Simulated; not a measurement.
**Run report: GeH₃Cl, geometry relaxation (part 2 of 2)**

GeH₃Cl; RKS PBE0/def2-SVP. The input holds or restrains some coordinates. It belongs to a series of runs on one base structure; here: pulled along the bonds that form and break, towards end B.

Geometry of the input (Å):
```
Ge 0.0000  0.0000  0.0000
H  1.0763  0.0000  1.3798
H  1.6596  0.0000  0.5553
H  -0.7300  1.2648  -0.5162
Cl -1.0456  -1.8115  -0.7393
```

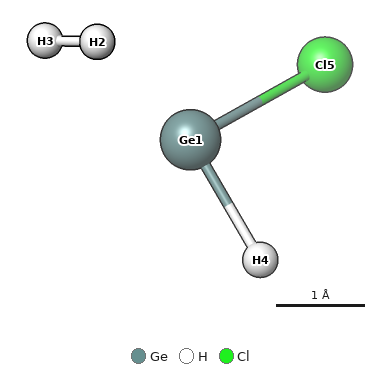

The geometry at step 12 of the log (ball-and-stick view, seen at a tilt; atoms are numbered from 1 in the order of the input).

### Trajectory as extended XYZ (Å, eV, eV/Å), 23 frames, from step=1 to step=23
```
5
Properties=species:S:1:pos:R:3:forces:R:3 step=1 energy=-69064.09103
Ge    0.0000    0.0000    0.0000    1.4521  -0.2053   1.0262
H     1.0763    0.0000    1.3798   -2.8432  -0.0698   0.8457
H     1.6596    0.0000    0.5553   -0.1507  -0.0700  -2.9625
H    -0.7300    1.2648   -0.5162    0.6954  -0.3214   0.4920
Cl   -1.0456   -1.8115   -0.7393    0.8464   0.6665   0.5986
5
Properties=species:S:1:pos:R:3:forces:R:3 step=2 energy=-69063.08592
Ge   -0.1592   -0.0016   -0.1126    3.0218  -0.6470   2.1335
H     1.1634   -0.0004    1.4291   -1.7538  -0.0304  -0.8698
H     1.7350   -0.0004    0.6210   -1.4064  -0.0306  -1.3638
H    -0.7323    1.2714   -0.5178   -0.0303   1.2031  -0.0200
Cl   -1.0467   -1.8156   -0.7401    0.1687  -0.4951   0.1202
5
Properties=species:S:1:pos:R:3:forces:R:3 step=3 energy=-69062.20848
Ge   -0.3182   -0.0097   -0.2251    2.5578  -0.2835   1.6311
H     1.2761   -0.0002    1.4480   -0.3904  -0.0099  -1.2946
H     1.7904   -0.0002    0.7210   -1.4208  -0.0144   0.0646
H    -0.7375    1.2927   -0.5215   -0.2714   2.4455  -0.1173
Cl   -1.0505   -1.8292   -0.7428   -0.4752  -2.1377  -0.2837
5
Properties=species:S:1:pos:R:3:forces:R:3 step=4 energy=-69063.59139
Ge   -0.4739   -0.0160   -0.3421    4.8694  -0.3485   3.2178
H     1.4085    0.0017    1.4493    0.2922   0.0417   0.9035
H     1.8345    0.0015    0.8462    0.9239   0.0391  -0.0239
H    -0.7428    1.3559   -0.5222   -3.1222   3.9633  -2.0867
Cl   -1.0659   -1.8898   -0.7516   -2.9632  -3.6955  -2.0107
5
Properties=species:S:1:pos:R:3:forces:R:3 step=5 energy=-69064.93335
Ge   -0.4747   -0.0350   -0.3521    2.8676   0.3674   1.8178
H     1.5478    0.0043    1.5116   -1.7678   0.0316   3.2287
H     1.9409    0.0040    0.9588    2.4507   0.0269  -2.7286
H    -0.8744    1.4696   -0.6104   -1.8367   0.6007  -1.1918
Cl   -1.1792   -1.9896   -0.8283   -1.7138  -1.0267  -1.1261
5
Properties=species:S:1:pos:R:3:forces:R:3 step=6 energy=-69065.81833
Ge   -0.3902   -0.0261   -0.3144    1.2191   0.2847   0.6526
H     1.6248    0.0012    1.5856   -0.8672   0.0278   1.8950
H     2.0391   -0.0016    1.0114    1.4983   0.0088  -1.4186
H    -1.0341    1.4242   -0.7119   -0.9841  -0.4730  -0.5991
Cl   -1.2793   -1.9444   -0.8911   -0.8660   0.1518  -0.5300
5
Properties=species:S:1:pos:R:3:forces:R:3 step=7 energy=-69066.24332
Ge   -0.3029   -0.0051   -0.2801   -0.0998   0.1170  -0.2197
H     1.6836    0.0011    1.6340   -0.6401   0.0267   1.5665
H     2.1082   -0.0057    1.0571    1.2709  -0.0071  -1.0742
H    -1.1666    1.3053   -0.7918   -0.2908  -0.6421  -0.1508
Cl   -1.3620   -1.8423   -0.9397   -0.2401   0.5055  -0.1219
5
Properties=species:S:1:pos:R:3:forces:R:3 step=8 energy=-69066.39285
Ge   -0.2344    0.0159   -0.2636   -0.9089   0.0538  -0.7218
H     1.7333    0.0041    1.6719   -0.6693   0.0270   1.5664
H     2.1638   -0.0056    1.0996    1.2775  -0.0196  -1.0738
H    -1.2698    1.1503   -0.8498    0.1990  -0.2996   0.1474
Cl   -1.4327   -1.7115   -0.9786    0.1017   0.2384   0.0817
5
Properties=species:S:1:pos:R:3:forces:R:3 step=9 energy=-69066.40490
Ge   -0.2280    0.0144   -0.2710   -0.7466  -0.0067  -0.6384
H     1.7346    0.0125    1.6744   -0.6791   0.0467   1.5679
H     2.1674   -0.0051    1.1042    1.2806  -0.0371  -1.0727
H    -1.2698    1.1193   -0.8436    0.0935  -0.0834   0.0912
Cl   -1.4439   -1.6877   -0.9844    0.0515   0.0804   0.0520
5
Properties=species:S:1:pos:R:3:forces:R:3 step=10 energy=-69066.41349
Ge   -0.1957    0.0112   -0.3269   -0.5534  -0.0198  -0.6111
H     1.7139    0.0153    1.6703   -0.7678   0.0519   1.6066
H     2.1615   -0.0029    1.1132    1.3261  -0.0397  -1.0933
H    -1.2698    1.1132   -0.8099    0.0032  -0.0021   0.0661
Cl   -1.4496   -1.6835   -0.9672   -0.0082   0.0098   0.0317
5
Properties=species:S:1:pos:R:3:forces:R:3 step=11 energy=-69066.42080
Ge   -0.1829    0.0046   -0.3479   -0.4879  -0.0397  -0.6071
H     1.7084    0.0364    1.6702   -0.7783   0.1328   1.5907
H     2.1601   -0.0145    1.1179    1.3130  -0.1155  -1.0770
H    -1.2683    1.1061   -0.7907   -0.0246   0.0427   0.0641
Cl   -1.4570   -1.6793   -0.9699   -0.0221  -0.0204   0.0292
5
Properties=species:S:1:pos:R:3:forces:R:3 step=12 energy=-69066.50255
Ge   -0.0922   -0.0621   -0.5132   -0.0799  -0.1283  -0.5912
H     1.6485    0.0855    1.6682   -0.7083   0.1547   1.2572
H     2.1389    0.0216    1.1389    1.0322  -0.1047  -0.8056
H    -1.2076    1.0609   -0.6473   -0.1336   0.2635   0.1168
Cl   -1.5273   -1.6526   -0.9669   -0.1105  -0.1853   0.0227
5
Properties=species:S:1:pos:R:3:forces:R:3 step=13 energy=-69066.59033
Ge    0.0049   -0.0831   -0.6868   -0.4573  -0.2004  -0.5568
H     1.5455    0.1047    1.6325   -0.7917   0.1389   1.0335
H     2.0825    0.0444    1.1426    0.9126  -0.0951  -0.7114
H    -1.1272    1.0395   -0.4961    0.1403   0.1046   0.1565
Cl   -1.5454   -1.6522   -0.9125    0.1962   0.0520   0.0782
5
Properties=species:S:1:pos:R:3:forces:R:3 step=14 energy=-69066.65685
Ge    0.0534   -0.0912   -0.8204   -0.4512  -0.2412  -0.3577
H     1.4324    0.1224    1.5720   -1.0952   0.1564   1.0460
H     1.9989    0.0623    1.1224    1.0960  -0.1280  -0.8552
H    -1.0012    1.0223   -0.3421    0.1593   0.0443   0.1159
Cl   -1.5233   -1.6624   -0.8523    0.2911   0.1685   0.0509
5
Properties=species:S:1:pos:R:3:forces:R:3 step=15 energy=-69066.70908
Ge    0.0611   -0.1056   -0.9268   -0.4039   0.1172  -0.0189
H     1.3345    0.1587    1.5156   -1.2573   0.2466   0.9558
H     1.9218    0.0575    1.1037    1.2097  -0.2392  -0.8810
H    -0.8682    1.0262   -0.1996    0.2723  -0.2771  -0.0977
Cl   -1.4888   -1.6834   -0.8133    0.1793   0.1524   0.0418
5
Properties=species:S:1:pos:R:3:forces:R:3 step=16 energy=-69066.74566
Ge    0.0433   -0.0291   -1.0437   -0.0955   0.0825   0.0976
H     1.2126    0.1525    1.4431   -1.4320   0.3846   0.9025
H     1.8070   -0.0041    1.0655    1.3917  -0.3970  -0.9264
H    -0.7495    1.0253   -0.1086    0.0806  -0.1319  -0.0901
Cl   -1.3531   -1.6914   -0.6767    0.0552   0.0618   0.0164
5
Properties=species:S:1:pos:R:3:forces:R:3 step=17 energy=-69066.75160
Ge    0.0385    0.0275   -1.0839   -0.1067  -0.0622   0.1328
H     1.1774    0.1412    1.4167   -1.3841   0.4923   0.8229
H     1.7673   -0.0686    1.0562    1.3521  -0.4935  -0.8686
H    -0.7559    1.0326   -0.1161    0.0586   0.0195  -0.0408
Cl   -1.2670   -1.6794   -0.5933    0.0801   0.0439  -0.0464
5
Properties=species:S:1:pos:R:3:forces:R:3 step=18 energy=-69066.73107 accepted=F
Ge    0.0186    0.0504   -1.0794    0.0412  -0.0197   0.0218
H     1.2570    0.2870    1.3659   -1.2904   1.5232   0.8089
H     1.6764   -0.2204    1.0940    1.2629  -1.5205  -0.8494
H    -0.7710    1.0362   -0.0946   -0.0087   0.0187   0.0179
Cl   -1.2207   -1.6999   -0.6063   -0.0051  -0.0017   0.0007
5
Properties=species:S:1:pos:R:3:forces:R:3 step=19 energy=-69066.68889 accepted=F
Ge    0.0286    0.0390   -1.0816   -0.0326  -0.0432   0.0750
H     1.2172    0.2141    1.3913   -2.2082   1.5541   1.3596
H     1.7218   -0.1445    1.0751    2.1811  -1.5516  -1.4000
H    -0.7635    1.0344   -0.1054    0.0249   0.0196  -0.0105
Cl   -1.2439   -1.6897   -0.5998    0.0348   0.0210  -0.0241
5
Properties=species:S:1:pos:R:3:forces:R:3 step=20 energy=-69066.74920
Ge    0.0260    0.0295   -1.0809    0.0542   0.0131   0.0330
H     1.1785    0.1551    1.4124   -1.4415   0.6113   0.8747
H     1.7530   -0.0893    1.0538    1.4107  -0.6106  -0.9218
H    -0.7476    1.0468   -0.1136   -0.0092  -0.0020   0.0065
Cl   -1.2496   -1.6888   -0.5921   -0.0142  -0.0117   0.0076
5
Properties=species:S:1:pos:R:3:forces:R:3 step=21 energy=-69066.69783 accepted=F
Ge    0.0479    0.0432   -1.0838   -0.3058  -0.1848   0.2323
H     1.2339    0.2341    1.3898   -1.9286   1.4837   1.1429
H     1.7336   -0.1553    1.0884    1.8969  -1.4801  -1.1810
H    -0.7902    1.0087   -0.1083    0.1428   0.0661  -0.0791
Cl   -1.2649   -1.6775   -0.6065    0.1947   0.1151  -0.1151
5
Properties=species:S:1:pos:R:3:forces:R:3 step=22 energy=-69066.72924 accepted=F
Ge    0.0310    0.0350   -1.0819   -0.0390  -0.0454   0.0842
H     1.1979    0.1888    1.4025   -1.7336   0.9722   1.0490
H     1.7423   -0.1192    1.0656    1.7033  -0.9699  -1.0932
H    -0.7603    1.0352   -0.1098    0.0287   0.0211  -0.0130
Cl   -1.2507   -1.6865   -0.5968    0.0406   0.0221  -0.0271
5
Properties=species:S:1:pos:R:3:forces:R:3 step=23 energy=-69066.74743
Ge    0.0271    0.0304   -1.0810    0.0368   0.0007   0.0422
H     1.1805    0.1586    1.4113   -1.4736   0.6444   0.8925
H     1.7525   -0.0926    1.0552    1.4426  -0.6434  -0.9391
H    -0.7499    1.0450   -0.1136   -0.0025   0.0031   0.0036
Cl   -1.2500   -1.6881   -0.5923   -0.0033  -0.0049   0.0008
```

### Summary

```json
{"quantity": "outcome", "value": "converged under the restraints of the input"}
{"quantity": "total energy", "value": "−69066.7474 eV"}
{"quantity": "mean-field energy", "value": "−69066.7474 eV"}
{"quantity": "largest force (length of the vector) at the end, held atoms and coordinates included", "value": "1.839 eV/Å"}
{"quantity": "wall time", "value": "44 s"}
{"quantity": "peak memory", "value": "0.13 GiB"}
```

Hardware: one thread of Arm Neoverse V1. The host was shared with other jobs. The program was a development build.
